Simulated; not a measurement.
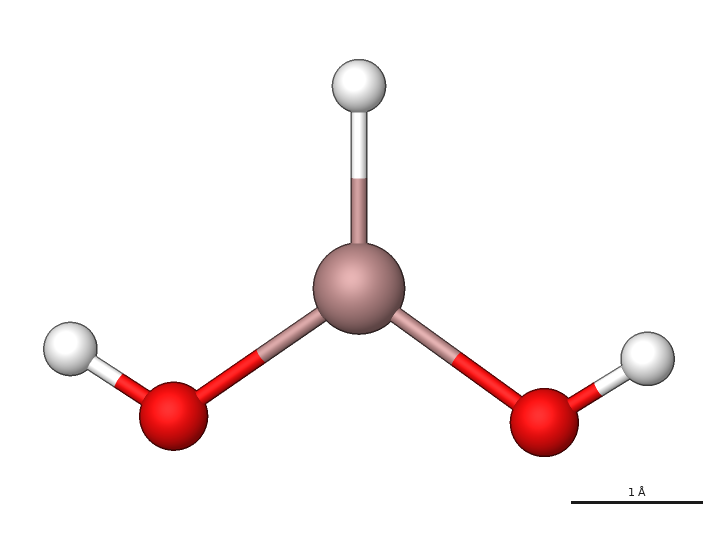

The picture shows a molecular structure as a ball-and-stick model. Every bond is drawn as one stick, whatever its order. Colours: gallium pink, oxygen red, hydrogen white.

The computed structure is the end point of a PBE0-D4/def2-TZVP optimisation.

Question: Which formula does it have?

Answer: GaH3O2, 6 atoms: 1 gallium, 3 hydrogen and 2 oxygen.

Question: How many sets of symmetry-equivalent atoms are there?

Answer: 4: 1 Ga, 2 O, 1 H, 2 H.

Question: What is the point group of this geometry?

Answer: C2v.

Question: Count the bonded pairs by element.

Answer: 2 Ga–O, 2 O–H, 1 Ga–H. Sticks follow a distance rule.

The parts below concern this one geometry. Atoms keep their numbers from picture to picture.

Dipole moment

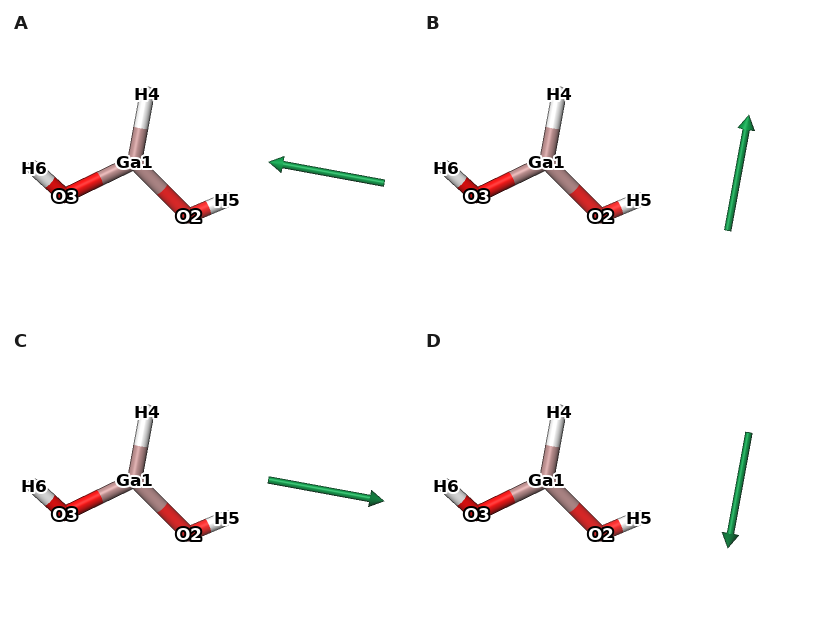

The same molecule four times, each with an arrow. Level of theory: RKS PBE0-D4/def2-TZVP.

Question: Which arrow points along the dipole moment, from the negative to the positive end?

Answer: B. The dipole moment is 3.01 D; it points from the side of O2, O3 to the side of H4 (the outermost atoms at the two ends).

Charges

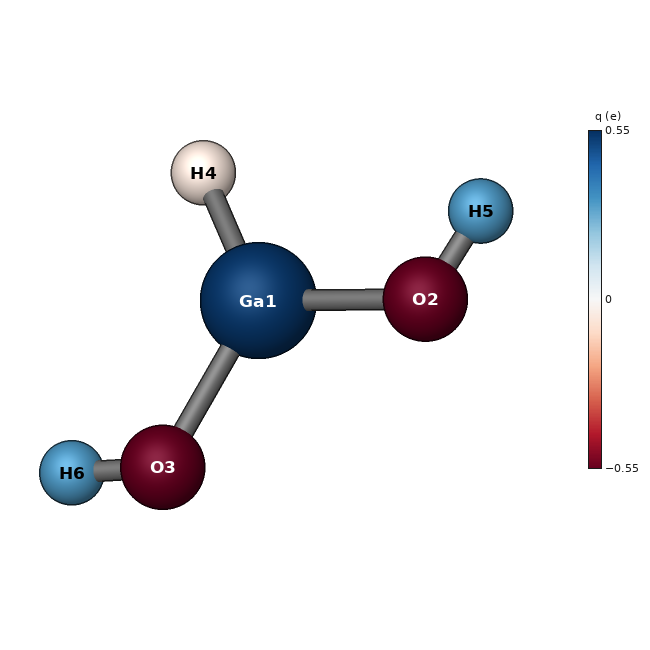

Atoms are coloured by their Mulliken charges. Method: RKS PBE0-D4/def2-TZVP.

Question: Which atom carries the highest charge (most positive or least negative)?

Answer: Ga1 (0.53 e).

Question: And the lowest?

Answer: O2, O3 (−0.55 e).

List the Mulliken charges.

```json
{"atom": "Ga1", "value (e)": "0.53"}
{"atom": "O2", "value (e)": "−0.55"}
{"atom": "O3", "value (e)": "−0.55"}
{"atom": "H4", "value (e)": "−0.06"}
{"atom": "H5", "value (e)": "0.31"}
{"atom": "H6", "value (e)": "0.31"}
```

Electronic properties

Properties computed with RKS PBE0-D4/def2-TZVPP.

Question: Give the HOMO energy (Kohn–Sham orbital) at this level.

Answer: −8.68 eV.

Question: Estimate the LUMO energy (Kohn–Sham orbital).

Answer: −0.56 eV.

Mulliken values depend strongly on the basis set and can even reverse the polarity of a bond.

Wall time of the runs with 6 atoms in the input: PBE0-D4/def2-TZVPP, 1.1 s; PBE0-D4/def2-TZVP relaxation, 7 s; PBE0-D4/def2-TZVP vibrational analysis, 11 s. They ran on 4 threads of Arm Neoverse V1. Launch command: `dft run in.yaml --threads 4 --pin off --events-out ev --progress --plain --max-ram 9574MiB`. Each time covers all that its run computed. The hosts were shared with other jobs. The program was a development build.
